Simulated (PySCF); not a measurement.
```yaml
atoms:
  - { symbol: C, position_ang: [3.5406, 0.1174, -0.4062] }
  - { symbol: C, position_ang: [2.3606, 0.3409, -0.3752] }
  - { symbol: Si, position_ang: [0.5667, 0.7694, -0.4198] }
  - { symbol: Br, position_ang: [0.3304, 2.6377, -1.5894] }
  - { symbol: C, position_ang: [-0.5987, -0.6479, -0.9110] }
  - { symbol: C, position_ang: [-1.6919, -0.5004, 0.1487] }
  - { symbol: C, position_ang: [-1.0243, 0.0395, 1.4148] }
  - { symbol: O, position_ang: [-0.0768, 1.0155, 1.0548] }
  - { symbol: H, position_ang: [4.5717, -0.0912, -0.4165] }
  - { symbol: H, position_ang: [-1.0083, -0.5995, -1.9171] }
  - { symbol: H, position_ang: [-0.0918, -1.6078, -0.8092] }
  - { symbol: H, position_ang: [-2.4301, 0.2290, -0.1924] }
  - { symbol: H, position_ang: [-2.2055, -1.4392, 0.3559] }
  - { symbol: H, position_ang: [-0.5050, -0.7638, 1.9490] }
  - { symbol: H, position_ang: [-1.7419, 0.5081, 2.0919] }
```

Geometry: GFN2-xTB.

All numbers below come from PySCF, wB97X-D/def2-SVPD, SCF density, gas phase.

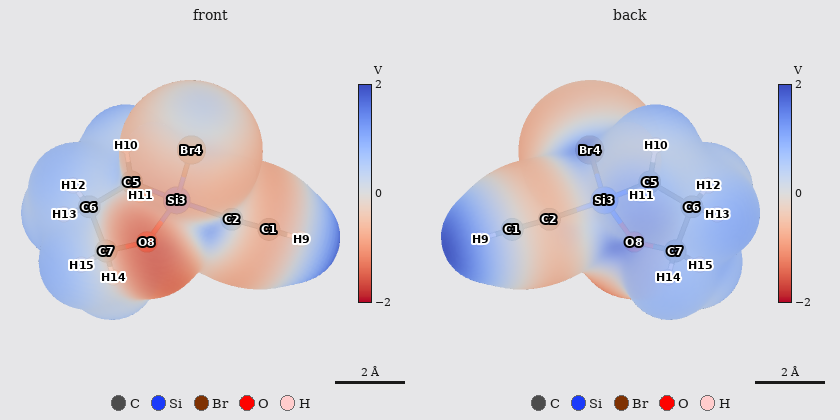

C5H7BrOSi. The molecular electrostatic potential painted on the density surface at 0.002 e/bohr³, seen from the front and from behind; the colour scale runs from red (negative) to blue (positive).

Describe the electrostatic potential map.

The most negative region (about −1.4 V, or −32 kcal/mol for a unit charge) lies over O8, the most positive (about +1.8 V, or +42 kcal/mol for a unit charge) over H9. Br4 shows a σ-hole: about +0.3 V at the tip opposite its bond, against about −0.6 V, or −14 kcal/mol for a unit charge on its flanks. O8 is a likely acceptor of a hydrogen bond.

The TDDFT wB97X-D/def2-SVPD run behind this (15 atoms in its input) took 79 s on one thread of Arm Neoverse V2, with a peak memory of 1.1 GiB. The host was shared with other jobs.
